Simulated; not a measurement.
# How many bands does the GW gap of SnS (puckered monolayer (GeS type)) need?

Wanted: a G0W0 gap for SnS (puckered monolayer (GeS type)) that is converged in bands and cutoff, or an estimate of the limit.

Program: an electronic-structure code. Level of theory: G0W0 on PBE, plane waves, PAW; PAW set soft_1. Results are calculated unless marked as measured.

### 1. Starting point

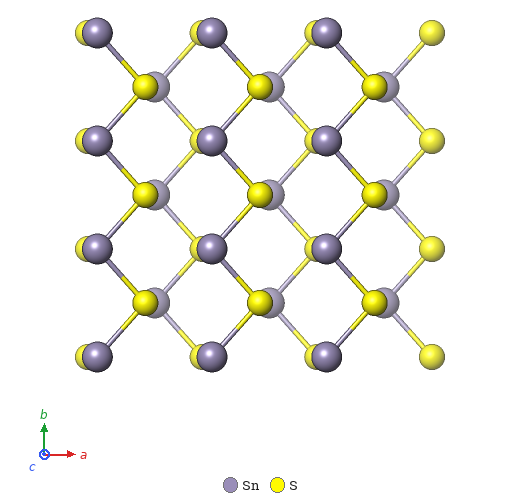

The cell as given, from above (tin purple, sulfur yellow). 3×3×1 cells are drawn. Some periodic images of atoms are drawn too.

The cell holds 4 atoms: 2 Sn and 2 S. Its edges and angles: a = 4.320 Å, b = 4.069 Å, c = 28.900 Å, α = 90.0°, β = 90.0°, γ = 90.0°. Vacuum lies along c.

The structure was relaxed with PBE. The runs that relaxed it are not among those shown. The Coulomb interaction is cut off across the vacuum.

### 2. 218 empty bands, screening to 33 eV

Now the one-shot GW correction: screening in the RPA, then the self-energy of the levels asked for. This step takes PAW set soft_1 files.

input.yaml reads:

```yaml
crystal:
  lattice:
    - [4.3204508104, 0.0, 0.0]
    - [0.0, 4.0691825587, 0.0]
    - [0.0, 0.0, 28.9]
  atoms:
    - { symbol: Sn, position: [0.0908277347, 0.0, 0.5493974955] }
    - { symbol: S, position: [0.5091722653, 0.5, 0.5394904104] }
    - { symbol: Sn, position: [0.5908277347, 0.5, 0.4506025045] }
    - { symbol: S, position: [0.0091722653, 0.0, 0.4605095896] }
  periodic: [true, true, false]
kpoints:
  mp_grid: { grid: [6, 6, 1] }
hamiltonian:
  xc: pbe
  pseudopotentials: { kind: paw, paw: { folder: soft_1 } }
scf:
  occupations: { method: fixed }
gw:
  n_empty_bands: 218
  ecut_chi: 33.0
  qp_bands: [v2, c2]
  qp_kpoints: band_edges
  screening: { model: contour_deformation }
```

The run is started by

```sh
$ dft run input.yaml --threads 3 --pin off --max-ram 92160MiB --backend cuda --events-out ev --progress --plain --runs-dir out --devices 1 --max-vram 13GiB
```

Numbers of over 12 decimals in the logs are rounded to 6 here.

What it wrote:

```text
GPUs: using 1 of 1 available (devices: 1).
Engine: dft, x86_64-unknown-linux-gnu
Pseudopotentials: kind: paw
Pseudopotential: Sn, paw, valence charge 14, recommended cutoff 420 eV (normal), soft_1/Sn.paw
Pseudopotential: S, paw, valence charge 6, recommended cutoff 420 eV (normal), soft_1/S.paw
Functional definition: PBE
  parameter kappa = 0.804
  parameter beta = 0.066725
  exchange = pbe_x(kappa = kappa, mu = beta*pi^2/3)
  correlation = pbe_c(beta = beta)
device memory: the entry about to start is reckoned to put 2.4 GiB on a device that reports 59.3 GiB free (of which the cap on the GPU budget leaves the run 13.0 GiB)
GPU FFT provider: cuFFT
GPU libraries: cuBLAS 13.8.2, cuFFT 12.4.0, cuSOLVER 12.3.4
Crystal: 4 atoms, lattice volume = 508.082 Å³
Basis set: ecut = 420 eV, 9895 PW (Γ)
Bands: 24, of which v1, the nominal top of the filled ones, is band 20 counted from 1 (19 counted from 0)
Symmetry: 4 space group operations
Space group: Pmn21 (ITA 31), of the structure as read, at distance tolerance 8.0e-5 Å
k-points: 16 of 36 (time reversal used)
Non-local potential: Sn, projectors of the file, l = 0: 2, l = 1: 2, l = 2: 2, l = 3: 1
Non-local potential: S, projectors of the file, l = 0: 2, l = 1: 2, l = 2: 1
PAW form: soft (Blöchl's): semilocal exchange-correlation on the pseudo side does not see the compensation charge
PAW one-centre angular grid: Sn, 590 points (default); XC on 64 Gauss nodes
PAW one-centre angular grid: S, 110 points (default); XC on 64 Gauss nodes
Initial density: superposition of atomic densities (neutral atoms: chi_scale 0, normalization atom)
Initial wavefunctions: pseudopotential atomic-orbital guess
GPU buffer pool allocated for 180000 grid points (all kernels)
GPU transforms: local potential and band sums: pruned to the plane-wave sphere, on 30×27×200
Functional: x = pbe(κ = 0.804, μ = 0.219515), c = pbe(β = 0.066725)
SCF iter   1: F=—  HF=-13855.232030 eV  |F-HF|=—  |Δ(HF+E_count)|=         —  Δρ=1.66e-2  dr2=3.21e0  ethr=3.10e-3  ⟨swp⟩=8.0  Hψ=2518  notcnv=0  defer=27
preconditioner: auto → Resta (q_TF=auto, 1.786 Å⁻¹)  ε∞=1.4  [insulator: Δε(μ)=2.267 eV  Ē_g=15.905 eV  n_scr=52 (ndim 8)  ℏωp=10.4 eV  f_vac=0.739  ε∞_Penn≈1.4  vacuum switching on, ρ_ref=1.8e-2 e/Å³]
SCF iter   2: F=—  HF=-13854.426736 eV  |F-HF|=—  |Δ(HF+E_count)|=   8.05e-1  Δρ=7.88e-3  dr2=3.71e-1  ethr=3.10e-3  ⟨swp⟩=4.1  Hψ=857  notcnv=0  defer=30
SCF iter   3: F=—  HF=-13854.353740 eV  |F-HF|=—  |Δ(HF+E_count)|=   7.30e-2  Δρ=3.42e-3  dr2=4.99e-2  ethr=9.27e-4  ⟨swp⟩=3.9  Hψ=839  notcnv=0  defer=32
SCF iter   4: F=—  HF=-13854.356869 eV  |F-HF|=—  |Δ(HF+E_count)|=   3.13e-3  Δρ=8.67e-4  dr2=6.84e-3  ethr=1.25e-4  ⟨swp⟩=3.8  Hψ=797  notcnv=0  defer=32
SCF iter   5: F=—  HF=-13854.356212 eV  |F-HF|=—  |Δ(HF+E_count)|=   6.57e-4  Δρ=2.65e-4  dr2=2.05e-4  ethr=1.71e-5  ⟨swp⟩=4.1  Hψ=886  notcnv=0  defer=32
SCF iter   6: F=—  HF=-13854.356237 eV  |F-HF|=—  |Δ(HF+E_count)|=   2.43e-5  Δρ=5.65e-5  dr2=1.73e-5  ethr=5.13e-7  ⟨swp⟩=3.2  Hψ=922  notcnv=0  defer=32
SCF iter   7: F=—  HF=-13854.356237 eV  |F-HF|=—  |Δ(HF+E_count)|=   2.25e-7  Δρ=1.51e-5  dr2=9.58e-7  ethr=4.32e-8  ⟨swp⟩=2.9  Hψ=781  notcnv=0  defer=31
SCF iter   8: F=-13854.356238 eV  HF=-13854.356238 eV  |F-HF|=6.17e-8  |Δ(HF+E_count)|=   7.56e-7  Δρ=5.24e-6  dr2=9.21e-8  ethr=2.50e-10  ⟨swp⟩=13.9  Hψ=2368  notcnv=0
SCF 1 converged in 8 iterations: F = -13854.356238 eV  dr2 = 9.21e-8
  greatest PAW one-centre occupation: 0.992 electrons in one spin orbital (limit 2), on the Sn atom at site 2 (counted from 0), in its partial waves of l = 2
device memory: the entry about to start is reckoned to put 2.4 GiB (of the 2.7 GiB reckoned in all, the device holds 0.2 GiB already) on a device that reports 57.9 GiB free (of which the cap on the GPU budget leaves the run 12.8 GiB)
NSCF: frozen V_eff on 16 k-points, pencils in batches of 32, up to order 96
the band table was solved once the SCF had ended and its energy, with any forces and stress, was formed, with the checks that follow a solve (2623 applications of the Hamiltonian). They found nothing against the state; the energy, forces and stress were not computed again (output.eigenvalues in the input reference)
device memory: the entry about to start is reckoned to put 6.0 GiB on a device that reports 57.2 GiB free (of which the cap on the GPU budget leaves the run 13.0 GiB)
NSCF: frozen V_eff on 16 k-points
G₀W₀ screening: q 1/16
[... further progress lines ...]
SCF converged after 8 iterations
Free energy (F): -13854.356238 eV
Harris-Foulkes:  -13854.356238 eV  (|F-HF|=6.17e-8)
Internal energy: -13854.356238 eV  (E = F + TS)
E sigma→0 (E₀):  -13854.356238 eV
Fermi energy:    -4.764331 eV
--- Per-component energies (eV) ---
  E_band       = -703.313795
  E_kinetic    = 541.343897
  E_local      = -48497.115755  (includes V_loc(G=0)·N_el)
  E_nonlocal   = 359.195459
  E_hartree    = 23939.162667
  E_xc         = -427.901059
  E_vxc        = -323.110075  (∫ρ·V_xc dr)
  E_paw        = -9953.096524  (= ΣΔE_a)
  E_vpaw       = -661.963050  (= ΣTr[D̂ρ^β])
  E_aug_tail   = 0.000590  (compensation charges beyond the density's cutoff)
  E_ewald      = 20184.054487
  E_smearing   = -0.000000  (= −TS)
  E_closure    = -0.000000  (closes the sum)
  Σ components = -13854.356238   (vs F -13854.356238, Δ=0.00e0)
--- Band table (eV; the first three rows and the last of 16) ---
  k-point 0: bands = [... 16 lower, -7.5982, -6.3411, -6.3226, -4.8020, -2.9240, -1.2382 (-1.2381°), -0.8404, -0.5450]
  k-point 1: bands = [... 16 lower, -7.3656, -6.3220, -5.8133, -4.9499, -2.7041, -1.5020 (-1.5020°), -0.9231, -0.8579]
  k-point 2: bands = [... 16 lower, -6.8547, -6.2531, -5.3142, -5.0768, -2.9156, -2.0619, -1.7564, -1.5888]
  k-point 15: bands = [... 16 lower, -7.8349, -7.8349, -6.0969, -6.0969, -1.0131, -1.0131, -0.1390, -0.1390]
  ° read free of the cell's end (the report's vacuum.weakly_bound_levels)
--- G₀W₀: contour deformation, 6 samples at zero and on the imaginary axis and 1 off it, 36 q-points, 218 empty bands' worth ---
  eigenvalues of the whole cell's RPA ε∞ on this k-mesh (on a slab, of 1 + 4πα/V) = 1.1763, 3.1898, 3.2061; static W/v taken at q = 0 is 0.524672
  gw.qp_kpoints: band_edges: 12 of 16 stored k-points solved, in 1 pass; an edge of the gap read off the rows below is read off those points alone
    valence top: of the k-points left out ik 10 came nearest to being solved in a further pass, in band 20 (counted from 1, as in the quasiparticle table): it holds the edge there only if its correction is more favourable than any solved in that band by at least 0.676 eV; those differ by 0.174 eV
    conduction bottom: of the k-points left out ik 10 came nearest to being solved in a further pass, in band 21 (counted from 1, as in the quasiparticle table): it holds the edge there only if its correction is more favourable than any solved in that band by at least 0.619 eV; those differ by 0.172 eV
    ik  band        ε_KS         Σx   Σc(E_QP)       V_xc       Z   E_QP_lin       E_QP  E_QP is
     0    19     -6.3226   -16.7336     2.6167   -13.8715  0.7005    -6.5706    -6.5680  root
     0    20     -4.8020   -17.1561     1.9215   -15.1090  0.7278    -4.9280    -4.9276  root
     0    21     -2.9240    -5.3915    -2.7535    -8.7079  0.7703    -2.3516    -2.3612  root
     0    22     -1.2382    -6.1986    -3.5407   -10.3499  0.7489    -0.6158    -0.6276  root
     1    19     -5.8133   -16.5174     2.0378   -14.3081  0.7194    -5.9858    -5.9848  root
     1    20     -4.9499   -16.7882     1.8911   -14.7344  0.7273    -5.1133    -5.1125  root
     1    21     -2.7041    -5.5363    -2.8251    -8.9556  0.7675    -2.0987    -2.1098  root
     1    22     -1.5020    -7.8500    -3.3278   -11.9870  0.7376    -0.6671    -0.6928  root
     2    19     -5.3142   -15.5720     1.6624   -13.6704  0.7271    -5.5552    -5.5534  root
     2    20     -5.0768   -16.2088     1.5374   -14.5606  0.7353    -5.1880    -5.1876  root
     2    21     -2.9156    -7.6435    -2.9238   -11.2382  0.7597    -2.2320    -2.2448  root
     2    22     -2.0619    -5.9714    -3.0022    -9.6428  0.7582    -1.3765    -1.3926  root
     3    19     -5.1686   -14.9549     1.2494   -13.5193  0.7372    -5.3556    -5.3547  root
     3    20     -5.1686   -14.9549     1.2494   -13.5193  0.7372    -5.3556    -5.3547  root
     3    21     -2.8585    -8.5239    -2.7337   -11.9484  0.7565    -2.1541    -2.1677  root
     3    22     -2.8585    -8.5239    -2.7337   -11.9484  0.7565    -2.1541    -2.1677  root
     4    19     -5.7044   -16.7040     2.0674   -14.4843  0.7176    -5.8575    -5.8567  root
     4    20     -5.0101   -16.6682     1.8797   -14.6183  0.7270    -5.1811    -5.1802  root
     4    21     -2.6863    -5.6374    -2.8012    -9.0389  0.7672    -2.0747    -2.0861  root
     4    22     -1.5861    -7.8005    -3.2608   -11.8346  0.7416    -0.7914    -0.8128  root
     5    19     -5.3305   -16.9428     1.9219   -14.9060  0.7272    -5.4457    -5.4454  root
     5    20     -5.0207   -16.3395     1.7672   -14.3939  0.7286    -5.2000    -5.1990  root
     5    21     -2.4712    -5.8223    -2.8735    -9.3263  0.7643    -1.8276    -1.8408  root
     5    22     -2.0755    -7.9464    -3.1634   -11.9206  0.7519    -1.2424    -1.2648  root
[...]
12    19     -4.9469   -15.0923     1.1241   -13.8508  0.7397    -5.0646    -5.0642  root
    12    20     -4.9469   -15.0923     1.1241   -13.8508  0.7397    -5.0646    -5.0642  root
    12    21     -2.6968    -8.9738    -2.6568   -12.3630  0.7557    -1.9491    -1.9644  root
    12    22     -2.6968    -8.9738    -2.6568   -12.3630  0.7557    -1.9491    -1.9644  root
    13    19     -5.2514   -15.8519     1.6120   -14.0890  0.7302    -5.4030    -5.4024  root
    13    20     -5.2514   -15.8519     1.6120   -14.0890  0.7302    -5.4030    -5.4024  root
    13    21     -2.3352    -7.8033    -2.9921   -11.5300  0.7554    -1.5834    -1.6005  root
    13    22     -2.3352    -7.8033    -2.9921   -11.5300  0.7554    -1.5834    -1.6005  root
```

Elapsed: 22 s, on 1 × NVIDIA H100 80GB HBM3 (shared by 6 runs) with 3 threads of AMD EPYC 7R13 (Zen 3), shared host; peak memory 1.9 GiB; 34 s of CPU time.

The column dr2 measures how far the density is from self-consistency, as an energy; F and HF (Harris–Foulkes) agree once it is small.

This step gave:

```yaml
bands_summed: 238
plane_waves_in_the_screening_matrix: 205
q_points_in_the_mesh: 36
g0w0_gap_on_the_mesh: 2.433 eV
k_of_the_valence_top: 0.3333, 0, 0
k_of_the_conduction_bottom: 0, 0, 0
starting_gap_on_the_mesh: 1.840 eV
z_at_the_valence_top: 0.7361
z_at_the_conduction_bottom: 0.7703
least_direct_g0w0_gap_on_the_computed_points: 2.566 eV
```

The gap on the mesh goes from 1.84 eV to 2.43 eV, a correction of +0.59 eV. Between the two edge states, bare exchange in place of the xc potential would open the gap by 4.84 eV, and correlation takes back 4.25 eV.

### 3. 618 empty bands, screening to 66 eV

Another rung: the empty bands reach about as high as the screening cutoff, so the two stay in balance.

Changes to input.yaml since step 2:

```diff
@@ -19,4 +19,4 @@
 gw:
-  n_empty_bands: 218
-  ecut_chi: 33.0
+  n_empty_bands: 618
+  ecut_chi: 66.0
   qp_bands: [v2, c2]
```

What it wrote:

```text
GPUs: using 1 of 1 available (devices: 1).
[...]
GPU FFT provider: cuFFT
GPU libraries: cuBLAS 13.8.2, cuFFT 12.4.0, cuSOLVER 12.3.4
Crystal: 4 atoms, lattice volume = 508.082 Å³
Basis set: ecut = 420 eV, 9895 PW (Γ)
Bands: 24, of which v1, the nominal top of the filled ones, is band 20 counted from 1 (19 counted from 0)
Symmetry: 4 space group operations
[...]
k-points: 16 of 36 (time reversal used)
[...]
GPU buffer pool allocated for 180000 grid points (all kernels)
[...]
SCF iter   1: F=—  HF=-13855.232030 eV  |F-HF|=—  |Δ(HF+E_count)|=         —  Δρ=1.66e-2  dr2=3.21e0  ethr=3.10e-3  ⟨swp⟩=8.0  Hψ=2518  notcnv=0  defer=27
[...]
SCF iter   8: F=-13854.356238 eV  HF=-13854.356238 eV  |F-HF|=6.17e-8  |Δ(HF+E_count)|=   7.56e-7  Δρ=5.24e-6  dr2=9.21e-8  ethr=2.50e-10  ⟨swp⟩=13.9  Hψ=2368  notcnv=0
SCF 1 converged in 8 iterations: F = -13854.356238 eV  dr2 = 9.21e-8
[...]
NSCF: frozen V_eff on 16 k-points, pencils in batches of 32, up to order 96
[...]
NSCF: frozen V_eff on 16 k-points
G₀W₀ screening: q 1/16
[... further progress lines ...]
SCF converged after 8 iterations
Free energy (F): -13854.356238 eV
[...]
Internal energy: -13854.356238 eV  (E = F + TS)
E sigma→0 (E₀):  -13854.356238 eV
Fermi energy:    -4.764331 eV
[...]
--- Band table (eV; the first three rows and the last of 16) ---
  k-point 0: bands = [... 16 lower, -7.5982, -6.3411, -6.3226, -4.8020, -2.9240, -1.2382 (-1.2381°), -0.8404, -0.5450]
  k-point 1: bands = [... 16 lower, -7.3656, -6.3220, -5.8133, -4.9499, -2.7041, -1.5020 (-1.5020°), -0.9231, -0.8579]
  k-point 2: bands = [... 16 lower, -6.8547, -6.2531, -5.3142, -5.0768, -2.9156, -2.0619, -1.7564, -1.5888]
  k-point 15: bands = [... 16 lower, -7.8349, -7.8349, -6.0969, -6.0969, -1.0131, -1.0131, -0.1390, -0.1390]
  ° read free of the cell's end (the report's vacuum.weakly_bound_levels)
[...]
0    19     -6.3226   -16.7336     2.3500   -13.8715  0.6943    -6.8459    -6.8347  root
     0    20     -4.8020   -17.1561     1.5750   -15.1090  0.7209    -5.2808    -5.2741  root
     0    21     -2.9240    -5.3915    -2.9347    -8.7079  0.7689    -2.5383    -2.5424  root
     0    22     -1.2382    -6.1986    -3.7423   -10.3499  0.7476    -0.8245    -0.8291  root
     1    19     -5.8133   -16.5174     1.7278   -14.3081  0.7136    -6.3030    -6.2948  root
     1    20     -4.9499   -16.7882     1.5524   -14.7344  0.7210    -5.4591    -5.4512  root
     1    21     -2.7041    -5.5363    -3.0128    -8.9556  0.7659    -2.2927    -2.2975  root
     1    22     -1.5020    -7.8500    -3.5971   -11.9870  0.7342    -0.9523    -0.9622  root
[...]
13    19     -5.2514   -15.8519     1.2750   -14.0890  0.7250    -5.7466    -5.7393  root
    13    20     -5.2514   -15.8519     1.2750   -14.0890  0.7250    -5.7466    -5.7393  root
    13    21     -2.3352    -7.8033    -3.2324   -11.5300  0.7520    -1.8337    -1.8409  root
    13    22     -2.3352    -7.8033    -3.2324   -11.5300  0.7520    -1.8337    -1.8409  root
```

Run time: 60 s. Hardware: 1 × NVIDIA H100 80GB HBM3 (shared by 6 runs) with 3 threads; peak memory 3.7 GiB.

Numbers from this step:

```yaml
bands_summed: 638
plane_waves_in_the_screening_matrix: 591
q_points_in_the_mesh: 36
g0w0_gap_on_the_mesh: 2.611 eV
k_of_the_valence_top: 0.3333, 0, 0
k_of_the_conduction_bottom: 0, 0, 0
starting_gap_on_the_mesh: 1.840 eV
z_at_the_valence_top: 0.7294
z_at_the_conduction_bottom: 0.7689
least_direct_g0w0_gap_on_the_computed_points: 2.732 eV
```

Against the run with 6×6×1 mesh, 218 empty bands, screening to 33 eV, PAW set soft_1 files, the gap moves by +0.18 eV.

### 4. 1331 empty bands, screening to 110 eV

Changes to input.yaml since step 3:

```diff
@@ -18,5 +18,6 @@
   occupations: { method: fixed }
+  convergence: { dr2_threshold: 1.0e-10 }
 gw:
-  n_empty_bands: 618
-  ecut_chi: 66.0
+  n_empty_bands: 1331
+  ecut_chi: 110.0
   qp_bands: [v2, c2]
```

What it wrote:

```text
GPUs: using 1 of 1 available (devices: 1).
[...]
GPU FFT provider: cuFFT
GPU libraries: cuBLAS 13.8.2, cuFFT 12.4.0, cuSOLVER 12.3.4
Crystal: 4 atoms, lattice volume = 508.082 Å³
Basis set: ecut = 420 eV, 9895 PW (Γ)
Bands: 24, of which v1, the nominal top of the filled ones, is band 20 counted from 1 (19 counted from 0)
Symmetry: 4 space group operations
[...]
k-points: 16 of 36 (time reversal used)
[...]
1    22     -1.5022    -7.8500    -3.7529   -11.9870  0.7328    -1.1113    -1.1181  root
[...]
13    19     -5.2516   -15.8520     1.0764   -14.0890  0.7222    -5.9535    -5.9383  root
    13    20     -5.2516   -15.8520     1.0764   -14.0890  0.7222    -5.9535    -5.9383  root
    13    21     -2.3354    -7.8033    -3.3792   -11.5301  0.7507    -1.9845    -1.9879  root
    13    22     -2.3354    -7.8033    -3.3792   -11.5301  0.7507    -1.9845    -1.9879  root
[key lines of the parts left out:]
SCF converged after 11 iterations
Free energy (F): -13854.356238 eV
Fermi energy:    -4.764538 eV
```

Wall time 2.6 min (1 × NVIDIA H100 80GB HBM3 (shared by 6 runs) with 3 threads); peak memory 8.4 GiB; 4.1 min of CPU time.

Numbers from this step:

* bands summed: 1351
* plane waves in the screening matrix: 1329
* G0W0 gap on the mesh: 2.741 eV
* k of the valence top: 0.3333, 0, 0
* k of the conduction bottom: 0, 0, 0
* starting gap on the mesh: 1.840 eV
* least direct G0W0 gap on the computed points: 2.845 eV

Against the run with 6×6×1 mesh, 618 empty bands, screening to 66 eV, PAW set soft_1 files, the gap moves by +0.13 eV.

### 5. Changing the k mesh: 4×4×1 mesh, 618 empty bands, screening to 66 eV, PAW set soft_1 files

Only the mesh changes. It samples the long-range screening, which converges on its own terms. Bands and cutoff differ from the step before, so it is read against an earlier run that matches them.

Changes to input.yaml since step 4:

```diff
@@ -12,3 +12,3 @@
 kpoints:
-  mp_grid: { grid: [6, 6, 1] }
+  mp_grid: { grid: [4, 4, 1] }
 hamiltonian:
@@ -18,6 +18,5 @@
   occupations: { method: fixed }
-  convergence: { dr2_threshold: 1.0e-10 }
 gw:
-  n_empty_bands: 1331
-  ecut_chi: 110.0
+  n_empty_bands: 618
+  ecut_chi: 66.0
   qp_bands: [v2, c2]
```

What it wrote:

```text
GPUs: using 1 of 1 available (devices: 1).
[...]
GPU FFT provider: cuFFT
GPU libraries: cuBLAS 13.8.2, cuFFT 12.4.0, cuSOLVER 12.3.4
Crystal: 4 atoms, lattice volume = 508.082 Å³
Basis set: ecut = 420 eV, 9895 PW (Γ)
Bands: 24, of which v1, the nominal top of the filled ones, is band 20 counted from 1 (19 counted from 0)
Symmetry: 4 space group operations
[...]
k-points: 9 of 16 (time reversal used)
[...]
4    22     -1.7181    -8.7566    -3.3491   -12.6974  0.7414    -1.1144    -1.1265  root
     6    19     -4.9486   -15.1465     0.8271   -13.8551  0.7353    -5.4187    -5.4130  root *
     6    20     -4.9486   -15.1465     0.8271   -13.8551  0.7353    -5.4187    -5.4130  root *
     6    21     -2.6972    -8.9101    -2.9574   -12.3600  0.7514    -2.1983    -2.2047  root *
     6    22     -2.6972    -8.9101    -2.9574   -12.3600  0.7514    -2.1983    -2.2047  root *
[key lines of the parts left out:]
SCF converged after 8 iterations
Free energy (F): -13854.382498 eV
Fermi energy:    -4.805911 eV
```

Run time: 23 s. Hardware: 1 × NVIDIA H100 80GB HBM3 (shared by 6 runs) with 3 threads; peak memory 2.6 GiB.

This step gave:

```
bands summed                                 : 638
plane waves in the screening matrix          : 591
G0W0 gap on the mesh                         : 2.733 eV
k of the valence top                         : 0, 0, 0
k of the conduction bottom                   : 0, 0, 0
starting gap on the mesh                     : 1.883 eV
least direct G0W0 gap on the computed points : 2.733 eV
```

Against the run with 6×6×1 mesh, 618 empty bands, screening to 66 eV, PAW set soft_1 files, the gap moves by +0.12 eV, while the start moved by +0.04 eV. A band edge is found at another k point on this mesh.

(Continued in part 2 of 2.)

[Paths, hosts, dates, memory and timing lines, banners, echoed tables and standing remarks are left out of the program output.]

[Logs are printed without paths, hosts, clocks, repeated set-up lines and the standing remarks that a program may print on its own settings, such as how far it seeks lower states.]

[Runs of the session that timed out or met a known fault of the program may be left out.]

[Cells called generated may have been cut or substituted from an entry of the Crystallography Open Database or the Materials Project.]

[Hosts, paths, dates, database ids (printed as entryN), source tags and the programs' standing remarks are cut or masked in the printed files.]
